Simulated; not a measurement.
# Pulling apart: C2, between Pd (111) faces with pyramids, part 3 of 6

Wanted: the geometry, energy and conductance at each step of a pull.

DFT PBE, plane waves, PAW; relaxation of a junction, electrodes held but for their tips (the session's first sound run).

So far, conductance of the junction (G₀): step 3 (transmission between the leads, displacement 0 Å) 1.13.

## (5) Transmission, displacement 0.3 Å

This step: DFT PBE, plane waves, PAW; transmission of a junction between electrodes.

The transmission is computed for this geometry in the same way.

Contents of input.yaml:

```yaml
crystal:
  lattice:
    - [8.3580021536, 0.0, 0.0]
    - [4.1790010768, 7.2382421899, 0.0]
    - [0.0, 0.0, 25.789374137]
  atoms:
    - { symbol: Pd, position: [0.722222222, 0.722222222, 2.0e-10] }
    - { symbol: Pd, position: [0.722222222, 0.055555556, 2.0e-10] }
    - { symbol: Pd, position: [0.722222222, 0.388888889, 2.0e-10] }
    - { symbol: Pd, position: [0.055555556, 0.722222222, 2.0e-10] }
    - { symbol: Pd, position: [0.0555555557, 0.0555555557, 2.0e-10] }
    - { symbol: Pd, position: [0.0555555557, 0.3888888887, 2.0e-10] }
    - { symbol: Pd, position: [0.388888889, 0.722222222, 2.0e-10] }
    - { symbol: Pd, position: [0.3888888887, 0.0555555557, 2.0e-10] }
    - { symbol: Pd, position: [0.388888889, 0.388888889, 2.0e-10] }
    - { symbol: Pd, position: [0.8333333333, 0.8333333333, 0.0882053222] }
    - { symbol: Pd, position: [0.833333333, 0.166666667, 0.0882053222] }
    - { symbol: Pd, position: [0.833333333, 0.5, 0.0882053222] }
    - { symbol: Pd, position: [0.166666667, 0.833333333, 0.0882053222] }
    - { symbol: Pd, position: [0.1666666667, 0.1666666667, 0.0882053222] }
    - { symbol: Pd, position: [0.166666667, 0.5, 0.0882053222] }
    - { symbol: Pd, position: [0.5, 0.833333333, 0.0882053222] }
    - { symbol: Pd, position: [0.5, 0.166666667, 0.0882053222] }
    - { symbol: Pd, position: [0.5, 0.5, 0.0882053222] }
    - { symbol: Pd, position: [0.9444444443, 0.9444444443, 0.1764106447] }
    - { symbol: Pd, position: [0.944444444, 0.277777778, 0.1764106447] }
    - { symbol: Pd, position: [0.9444444443, 0.6111111113, 0.1764106447] }
    - { symbol: Pd, position: [0.277777778, 0.944444444, 0.1764106447] }
    - { symbol: Pd, position: [0.277777778, 0.277777778, 0.1764106447] }
    - { symbol: Pd, position: [0.277777778, 0.611111111, 0.1764106447] }
    - { symbol: Pd, position: [0.6111111113, 0.9444444443, 0.1764106447] }
    - { symbol: Pd, position: [0.611111111, 0.277777778, 0.1764106447] }
    - { symbol: Pd, position: [0.611111111, 0.611111111, 0.1764106447] }
    - { symbol: Pd, position: [0.3927467798, 0.3927467798, 0.2632876345] }
    - { symbol: Pd, position: [0.7145064405, 0.3927467798, 0.2632876345] }
    - { symbol: Pd, position: [0.3927467798, 0.7145064405, 0.2632876345] }
    - { symbol: Pd, position: [0.5, 0.5, 0.3543879917] }
    - { symbol: C, position: [0.5, 0.5, 0.4306838769] }
    - { symbol: C, position: [0.5, 0.5, 0.4811108005] }
    - { symbol: Pd, position: [0.5, 0.5, 0.5574066858] }
    - { symbol: Pd, position: [0.6072532202, 0.6072532202, 0.6485070429] }
    - { symbol: Pd, position: [0.2854935595, 0.6072532202, 0.6485070429] }
    - { symbol: Pd, position: [0.6072532202, 0.2854935595, 0.6485070429] }
    - { symbol: Pd, position: [0.388888889, 0.388888889, 0.7353840327] }
    - { symbol: Pd, position: [0.388888889, 0.722222222, 0.7353840327] }
    - { symbol: Pd, position: [0.3888888887, 0.0555555557, 0.7353840327] }
    - { symbol: Pd, position: [0.722222222, 0.388888889, 0.7353840327] }
    - { symbol: Pd, position: [0.722222222, 0.722222222, 0.7353840327] }
    - { symbol: Pd, position: [0.722222222, 0.055555556, 0.7353840327] }
    - { symbol: Pd, position: [0.0555555557, 0.3888888887, 0.7353840327] }
    - { symbol: Pd, position: [0.055555556, 0.722222222, 0.7353840327] }
    - { symbol: Pd, position: [0.0555555557, 0.0555555557, 0.7353840327] }
    - { symbol: Pd, position: [0.5, 0.5, 0.8235893552] }
    - { symbol: Pd, position: [0.5, 0.833333333, 0.8235893552] }
    - { symbol: Pd, position: [0.5, 0.166666667, 0.8235893552] }
    - { symbol: Pd, position: [0.833333333, 0.5, 0.8235893552] }
    - { symbol: Pd, position: [0.8333333333, 0.8333333333, 0.8235893552] }
    - { symbol: Pd, position: [0.833333333, 0.166666667, 0.8235893552] }
    - { symbol: Pd, position: [0.166666667, 0.5, 0.8235893552] }
    - { symbol: Pd, position: [0.166666667, 0.833333333, 0.8235893552] }
    - { symbol: Pd, position: [0.1666666667, 0.1666666667, 0.8235893552] }
    - { symbol: Pd, position: [0.611111111, 0.611111111, 0.9117946772] }
    - { symbol: Pd, position: [0.6111111113, 0.9444444443, 0.9117946772] }
    - { symbol: Pd, position: [0.611111111, 0.277777778, 0.9117946772] }
    - { symbol: Pd, position: [0.9444444443, 0.6111111113, 0.9117946772] }
    - { symbol: Pd, position: [0.9444444443, 0.9444444443, 0.9117946772] }
    - { symbol: Pd, position: [0.944444444, 0.277777778, 0.9117946772] }
    - { symbol: Pd, position: [0.277777778, 0.611111111, 0.9117946772] }
    - { symbol: Pd, position: [0.277777778, 0.944444444, 0.9117946772] }
    - { symbol: Pd, position: [0.277777778, 0.277777778, 0.9117946772] }
kpoints:
  mp_grid: { grid: [4, 4, 1] }
scf:
  occupations: { method: fermi_dirac, width: 0.1 }
hamiltonian:
  xc: pbe
output:
  transmission:
    leads: [[55, 0]]
    e_range: [-0.42, 0.42]
    de: 0.035
    kmesh: [4, 4]
  write_potential: true
  write_density: true
  volumetric_format: npy
```

Launch:

```sh
dft run input.yaml --threads 16 --pin off --max-ram 61440MiB --backend cuda --events-out ev --progress --plain --runs-dir out --max-vram 78GiB
```

Numbers of over 12 decimals in the logs are rounded to 6 here.

Output:

```text
[...]
Crystal: 64 atoms, lattice volume = 1560.186 Å³
Basis set: ecut = 420 eV, 30363 PW (Γ)
Bands: 675, of which v1, the nominal top of the filled ones, is band 562 counted from 1 (561 counted from 0)
Symmetry: 12 space group operations
[...]
k-points: 4 of 16
[...]
SCF iter   1: F=—  HF=-432801.914863 eV  |F-HF|=—  |Δ(HF+E_count)|=         —  Δρ=1.99e-2  dr2=1.15e2  ethr=1.77e-3  ⟨swp⟩=6.2  Hψ=9453  notcnv=0  defer=241
[...]
SCF iter   6: F=—  HF=-432800.994647 eV  |F-HF|=—  |Δ(HF+E_count)|=   9.03e-3  Δρ=2.79e-4  dr2=2.92e-3  ethr=3.29e-6  ⟨swp⟩=1.0  Hψ=2415  notcnv=0  defer=268
[...]
SCF iter  11: F=—  HF=-432800.983339 eV  |F-HF|=—  |Δ(HF+E_count)|=   4.25e-7  Δρ=9.94e-6  dr2=3.53e-6  ethr=7.64e-10  ⟨swp⟩=2.0  Hψ=3647  notcnv=0  defer=268
[...]
SCF iter  13: F=-432800.983339 eV  HF=-432800.983339 eV  |F-HF|=4.30e-8  |Δ(HF+E_count)|=   4.37e-9  Δρ=1.54e-6  dr2=5.58e-8  ethr=8.90e-12  ⟨swp⟩=12.0  Hψ=11174  notcnv=0
SCF 1 converged in 13 iterations: F = -432800.983339 eV  dr2 = 5.58e-8
[...]
transmission: 16 of 160 steps passed
transmission: 32 of 160 steps passed
[...]
transmission: 160 of 160 steps passed
[...]
SCF converged after 13 iterations
[...]
--- Transmission ---
  basis      : 517 plane waves across, 40 finite elements along
  points     : 4, standing for a mesh of 4 x 4
  on the GPU : 4 of these points
[...]
filled         : 46.8 meV over the level at which it is neutral
    channels       : 1.056250e1 a spin
[...]
junction   : crystal 0 to crystal 0, -0.44 to 23.08 Å
    transmission   : 1.231510e0 a spin
[...]
resistance     : 5.7243e-3 Ω µm² beyond half of each lead's own
```

Elapsed: 1.9 min, on 1 × NVIDIA GB200 with 16 threads of Arm Neoverse V2, shared host; peak memory 6.5 GiB; 17 min of CPU time.

Numbers from this step:

```
energy at zero smearing                                      : -432798.8090 eV
transmission at the Fermi level (a spin, zone mean)          : 1.232
potential step in the lower lead                             : 59.6 meV
conductance of the junction                                  : 1.216 G₀
conductance of the bulk lead, a 3×3 cell, mean over the mesh : 11.31 G₀
```

Transmission, one spin against energy, zero at the Fermi level:

| energy (eV) | transmission, one spin |
| --- | --- |
| -0.420 | 1.71 |
| -0.385 | 2.04 |
| -0.350 | 2.48 |
| -0.315 | 2.40 |
| -0.280 | 2.44 |
| -0.210 | 2.12 |
| -0.175 | 2.05 |
| -0.140 | 1.90 |
| -0.070 | 1.24 |
| -0.035 | 0.996 |
| 0.000 | 1.23 |
| 0.035 | 1.25 |
| 0.070 | 1.53 |
| 0.140 | 0.584 |
| 0.175 | 0.472 |
| 0.210 | 0.418 |
| 0.280 | 0.360 |
| 0.315 | 0.341 |
| 0.385 | 0.302 |
| 0.420 | 0.279 |

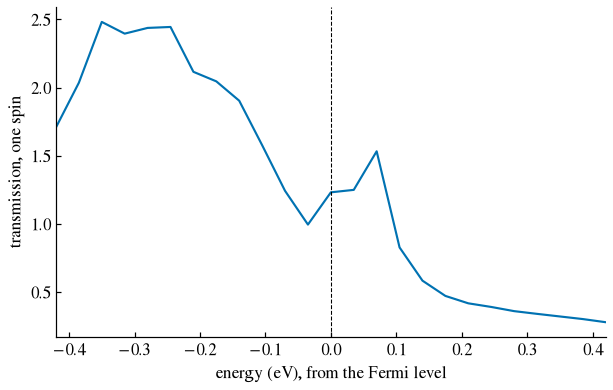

Transmission, one spin, plotted against energy.

The conductance is 1.22 G₀. The conductance is 1.1 times that of the last run that gave one. The lead's Hamiltonian steps by 59.6 meV, which the program calls too much for a lead. The largest term of the program's error estimate is 78 %, from the steps of its leads' Hamiltonians or their offsets.

## (6) Relaxation of the scattering region, displacement 0.6 Å

This step: DFT PBE, plane waves, PAW; relaxation of a junction, electrodes held but for their tips.

The electrodes are moved to a displacement of 0.6 Å, starting from the last relaxed geometry, with the added length put in thirds behind each tip atom and into one gap between the tips; the free atoms then relax.

The cell differs from the one that the last finished run ended in (c 25.789 → 26.089 Å).

Contents of input.yaml:

```yaml
crystal:
  lattice:
    - [8.3580021536, 0.0, 0.0]
    - [4.1790010768, 7.2382421899, 0.0]
    - [0.0, 0.0, 26.089374137]
  atoms:
    - { symbol: Pd, position: [0.722222222, 0.722222222, 0.0] }
    - { symbol: Pd, position: [0.722222222, 0.055555556, 0.0] }
    - { symbol: Pd, position: [0.722222222, 0.388888889, 0.0] }
    - { symbol: Pd, position: [0.055555556, 0.722222222, 0.0] }
    - { symbol: Pd, position: [0.055555556, 0.055555556, 0.0] }
    - { symbol: Pd, position: [0.055555556, 0.388888889, 0.0] }
    - { symbol: Pd, position: [0.388888889, 0.722222222, 0.0] }
    - { symbol: Pd, position: [0.388888889, 0.055555556, 0.0] }
    - { symbol: Pd, position: [0.388888889, 0.388888889, 0.0] }
    - { symbol: Pd, position: [0.833333333, 0.833333333, 0.087191055] }
    - { symbol: Pd, position: [0.833333333, 0.166666667, 0.087191055] }
    - { symbol: Pd, position: [0.833333333, 0.5, 0.087191055] }
    - { symbol: Pd, position: [0.166666667, 0.833333333, 0.087191055] }
    - { symbol: Pd, position: [0.166666667, 0.166666667, 0.087191055] }
    - { symbol: Pd, position: [0.166666667, 0.5, 0.087191055] }
    - { symbol: Pd, position: [0.5, 0.833333333, 0.087191055] }
    - { symbol: Pd, position: [0.5, 0.166666667, 0.087191055] }
    - { symbol: Pd, position: [0.5, 0.5, 0.087191055] }
    - { symbol: Pd, position: [0.944444444, 0.944444444, 0.17438211] }
    - { symbol: Pd, position: [0.944444444, 0.277777778, 0.17438211] }
    - { symbol: Pd, position: [0.944444444, 0.611111111, 0.17438211] }
    - { symbol: Pd, position: [0.277777778, 0.944444444, 0.17438211] }
    - { symbol: Pd, position: [0.277777778, 0.277777778, 0.17438211] }
    - { symbol: Pd, position: [0.277777778, 0.611111111, 0.17438211] }
    - { symbol: Pd, position: [0.611111111, 0.944444444, 0.17438211] }
    - { symbol: Pd, position: [0.611111111, 0.277777778, 0.17438211] }
    - { symbol: Pd, position: [0.611111111, 0.611111111, 0.17438211] }
    - { symbol: Pd, position: [0.39274678, 0.39274678, 0.260260107] }
    - { symbol: Pd, position: [0.71450644, 0.39274678, 0.260260107] }
    - { symbol: Pd, position: [0.39274678, 0.71450644, 0.260260107] }
    - { symbol: Pd, position: [0.5, 0.5, 0.354145886] }
    - { symbol: C, position: [0.5, 0.5, 0.429564449] }
    - { symbol: C, position: [0.5, 0.5, 0.483244495] }
    - { symbol: Pd, position: [0.5, 0.5, 0.558663059] }
    - { symbol: Pd, position: [0.60725322, 0.60725322, 0.652548837] }
    - { symbol: Pd, position: [0.28549356, 0.60725322, 0.652548837] }
    - { symbol: Pd, position: [0.60725322, 0.28549356, 0.652548837] }
    - { symbol: Pd, position: [0.388888889, 0.388888889, 0.738426834] }
    - { symbol: Pd, position: [0.388888889, 0.722222222, 0.738426834] }
    - { symbol: Pd, position: [0.388888889, 0.055555556, 0.738426834] }
    - { symbol: Pd, position: [0.722222222, 0.388888889, 0.738426834] }
    - { symbol: Pd, position: [0.722222222, 0.722222222, 0.738426834] }
    - { symbol: Pd, position: [0.722222222, 0.055555556, 0.738426834] }
    - { symbol: Pd, position: [0.055555556, 0.388888889, 0.738426834] }
    - { symbol: Pd, position: [0.055555556, 0.722222222, 0.738426834] }
    - { symbol: Pd, position: [0.055555556, 0.055555556, 0.738426834] }
    - { symbol: Pd, position: [0.5, 0.5, 0.82561789] }
    - { symbol: Pd, position: [0.5, 0.833333333, 0.82561789] }
    - { symbol: Pd, position: [0.5, 0.166666667, 0.82561789] }
    - { symbol: Pd, position: [0.833333333, 0.5, 0.82561789] }
    - { symbol: Pd, position: [0.833333333, 0.833333333, 0.82561789] }
    - { symbol: Pd, position: [0.833333333, 0.166666667, 0.82561789] }
    - { symbol: Pd, position: [0.166666667, 0.5, 0.82561789] }
    - { symbol: Pd, position: [0.166666667, 0.833333333, 0.82561789] }
    - { symbol: Pd, position: [0.166666667, 0.166666667, 0.82561789] }
    - { symbol: Pd, position: [0.611111111, 0.611111111, 0.912808944] }
    - { symbol: Pd, position: [0.611111111, 0.944444444, 0.912808944] }
    - { symbol: Pd, position: [0.611111111, 0.277777778, 0.912808944] }
    - { symbol: Pd, position: [0.944444444, 0.611111111, 0.912808944] }
    - { symbol: Pd, position: [0.944444444, 0.944444444, 0.912808944] }
    - { symbol: Pd, position: [0.944444444, 0.277777778, 0.912808944] }
    - { symbol: Pd, position: [0.277777778, 0.611111111, 0.912808944] }
    - { symbol: Pd, position: [0.277777778, 0.944444444, 0.912808944] }
    - { symbol: Pd, position: [0.277777778, 0.277777778, 0.912808944] }
kpoints:
  mp_grid: { grid: [2, 2, 1] }
scf:
  occupations: { method: fermi_dirac, width: 0.1 }
hamiltonian:
  xc: pbe
relax:
  constraints:
    - { sites: [0, 1, 2, 3, 4, 5, 6, 7, 8, 9, 10, 11, 12, 13, 14, 15, 16, 17, 18, 19, 20, 21, 22, 23, 24, 25, 26, 37, 38, 39, 40, 41, 42, 43, 44, 45, 46, 47, 48, 49, 50, 51, 52, 53, 54, 55, 56, 57, 58, 59, 60, 61, 62, 63] }
  f_tol: 0.05
  max_steps: 45
```

Output:

```text
[...]
Crystal: 64 atoms, lattice volume = 1578.335 Å³
Basis set: ecut = 420 eV, 30759 PW (Γ), exchange–correlation on 120×120×360 points (8 copies of the dense FFT grid, shifted against one another)
Bands: 675, of which v1, the nominal top of the filled ones, is band 562 counted from 1 (561 counted from 0)
Symmetry: 12 space group operations
[...]
k-points: 2 of 4
[...]
- { symbol: Pd, position: [0.833333, 0.833333, 0.087191] }
    - { symbol: Pd, position: [0.833333, 0.166666667, 0.087191] }
    - { symbol: Pd, position: [0.833333, 0.500000, 0.087191] }
[...]
- { symbol: C, position: [0.5, 0.500000, 0.431444] }
    - { symbol: C, position: [0.5, 0.500000, 0.481365] }
[...]
- { symbol: Pd, position: [0.944444, 0.277777778, 0.912809] }
    - { symbol: Pd, position: [0.277778, 0.611111111, 0.912809] }
    - { symbol: Pd, position: [0.277778, 0.944444, 0.912809] }
    - { symbol: Pd, position: [0.277778, 0.277777778, 0.912809] }
[key lines of the parts left out:]
SCF converged after 6 iterations
```

Wall time 6.7 s (1 × NVIDIA GB200 with 16 threads); peak memory 1.6 GiB; 14 s of CPU time.

The steps of the relaxation:

| step | energy less that of the first step (eV) | largest force component (eV/Å) |
| --- | --- | --- |
| 1 | 0.0000 | 3.5559 |
| 2 | -0.1666 | 1.7650 |
| 3 | -0.1983 | 0.4485 |
| 4 | -0.2021 | 0.0331 |
| 5 | -0.2021 | 0.0330 |

Forces are held to the 12 operations that the run works with; a distortion that breaks them can't arise in this run.

The atoms that moved most (Å):

| atom | dx | dy | dz | length |
| --- | --- | --- | --- | --- |
| C32 | 0.000 | 0.000 | 0.049 | 0.049 |
| C33 | 0.000 | 0.000 | -0.049 | 0.049 |
| Pd34 | 0.000 | 0.000 | -0.033 | 0.033 |
| Pd31 | 0.000 | 0.000 | 0.033 | 0.033 |
| Pd29 | -0.005 | 0.003 | 0.005 | 0.008 |
| Pd30 | 0.000 | -0.006 | 0.005 | 0.008 |
| Pd28 | 0.005 | 0.003 | 0.005 | 0.008 |
| Pd35 | -0.005 | -0.003 | -0.005 | 0.008 |

The largest force component on a free atom ends at 0.033 eV/Å, under the limit of 0.05. The apex atoms end 5.27 Å apart, and their nearest bridge atoms lie at 1.98 Å (Pd–C) and 1.98 Å (Pd–C).

(Continued in part 4 of 6.)

[Logs are printed without paths, hosts, clocks, repeated set-up lines and the standing remarks that a program may print on its own settings, such as how far it seeks lower states.]

[Hosts, paths, dates, database ids (printed as entryN), source tags and the programs' standing remarks are cut or masked in the printed files.]
